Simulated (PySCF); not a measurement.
C₃H₈N₂SSi (SMILES C#CCS[SiH](N)N)

```xyz
15

C     3.1204    0.7195    0.1242
C     2.3983   -0.2066   -0.1102
C     1.4837   -1.2710   -0.4227
S     0.0528   -0.6787   -1.4213
Si   -1.0139    0.4485    0.0687
N    -2.0414    1.4921   -0.8198
N    -1.8377   -0.7172    1.0388
H     3.7744    1.5115    0.3357
H     1.9718   -2.0242   -1.0428
H     1.1008   -1.7373    0.4862
H    -0.0633    1.2876    0.7925
H    -2.7872    1.9695   -0.3455
H    -2.3174    1.2406   -1.7538
H    -1.4233   -1.6105    1.2475
H    -2.4224   -0.4157    1.8004
```

Geometry: GFN2-xTB.

The calculation used PBE0/pcSseg-1, SCF density, gas phase, non-relativistic (PySCF 2.14.0).

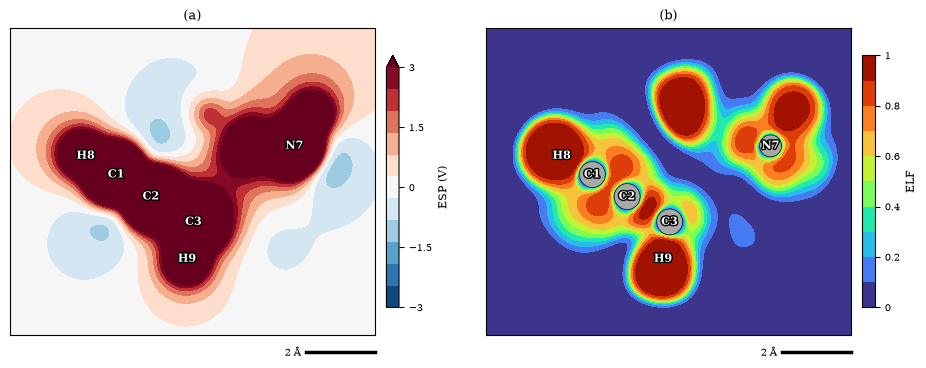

Figure 1. (a) molecular electrostatic potential; (b) electron localisation function on the plane of atoms C2, C3 and H9. Grey discs cover the atomic cores in the ELF map.

Question: What do the fields say about this system?

Answer: The plane passes through C, N and H nuclei.
C–C (1.20 Å): the ELF peaks at about 0.85 between the atoms: a multiple bond.
C–H (1.05 Å): the ELF climbs to about 1 towards the hydrogen, as it does in any bond to H; an ordinary covalent bond to hydrogen.
In this plane, outside the dense part of the molecule, the potential is most negative (−1.1 V) near N7.

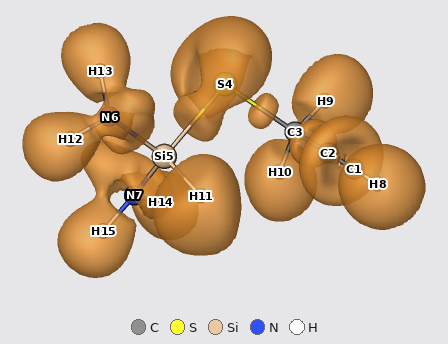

Figure 2. Isosurface of the ELF at 0.8 (orange), seen from one side. Core shells and regions of very low density are left out.

Question: Where are the electrons localised?

Answer: The surface consists of two regions between bonded C–C atoms (shared pairs), one region between bonded C–S atoms (shared pairs), four regions around hydrogen nuclei, one region on S in which the atom's valence shell and bonds are merged and two joined regions spread over several atoms (H, N), in which their bonds and any lone pairs are merged. Along the contacts the grid gives the following. Si–N (1.71 Å): the ELF peaks at about 0.90 between the atoms (a shared but strongly polarised pair).

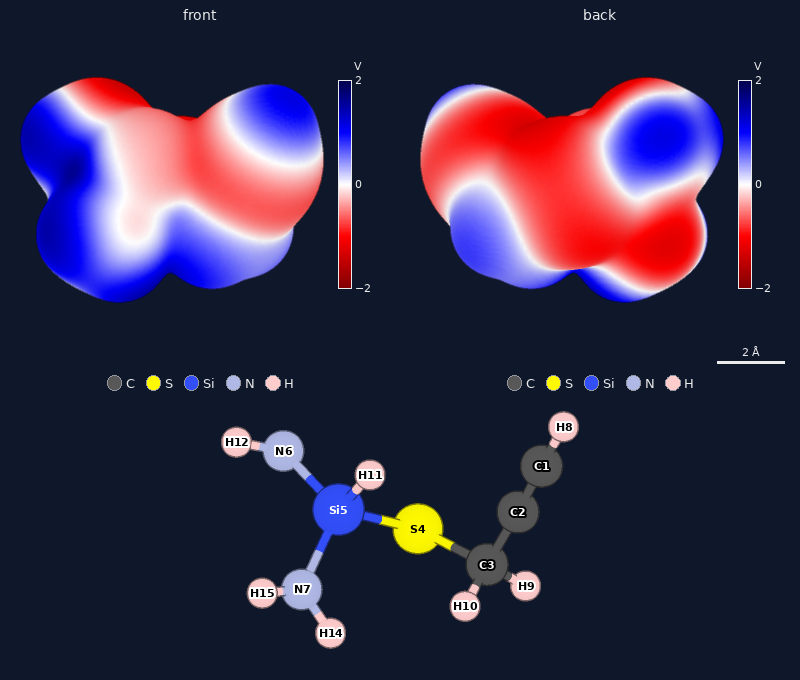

Figure 3. The molecular electrostatic potential painted on the density surface at 0.001 e/bohr³, seen from the front and from behind; red is negative and blue positive. The bare structure is drawn below in the same view.

Question: Describe the electrostatic potential map.

Answer: The most negative region (about −1.3 V, or −30 kcal/mol for a unit charge) lies over N6, the most positive (about +1.5 V, or +35 kcal/mol for a unit charge) over Si5, H12, H14 and H15. N6 is a likely acceptor of a hydrogen bond.

Question: What dipole moment does the calculation give?

Answer: Its dipole moment is 2.63 D.

The PBE0/pcSseg-1 NMR shielding run behind this (15 atoms in its input) took 29 s on one thread of Arm Neoverse V1, with a peak memory of 0.78 GiB. The host was shared, so the time is rough.
